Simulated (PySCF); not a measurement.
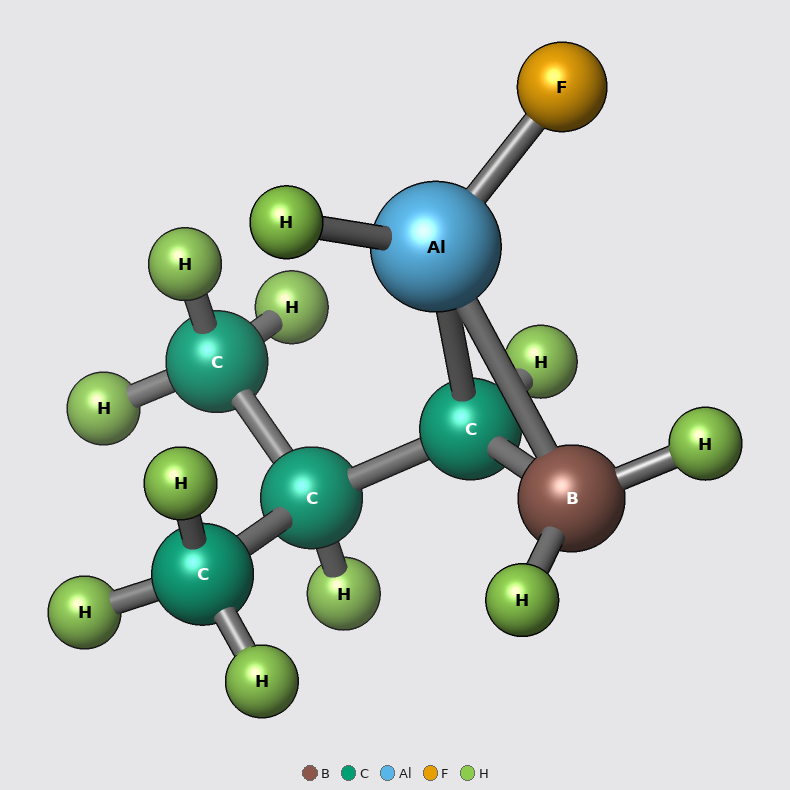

Computed geometry: GFN2-xTB optimisation. No frequency run is at hand to confirm it as a minimum. Properties computed with CAM-B3LYP/def2-SVPD, gas phase (PySCF 2.14.0). Excitations: vertical, linear response.

### What is the lowest vertical singlet excitation?

4.37 eV.

### Give the LUMO energy (Kohn–Sham orbital) at this level.

−1.37 eV.

### Give the HOMO energy (Kohn–Sham orbital) at this level.

−9.14 eV.

### What is the brightest of the 8 lowest singlets?

7.21 eV.

The geometry is semi-empirical. Around Al, B such bond lengths and angles can be off by a tenth of an ångström or more and by several degrees, and values that hang on the shape move with them.

The TDDFT CAM-B3LYP/def2-SVPD run behind this (18 atoms in its input) needed 1.7 min (wall time) on one thread of Arm Neoverse N1, with a peak memory of 1.1 GiB. The host was shared with other jobs.
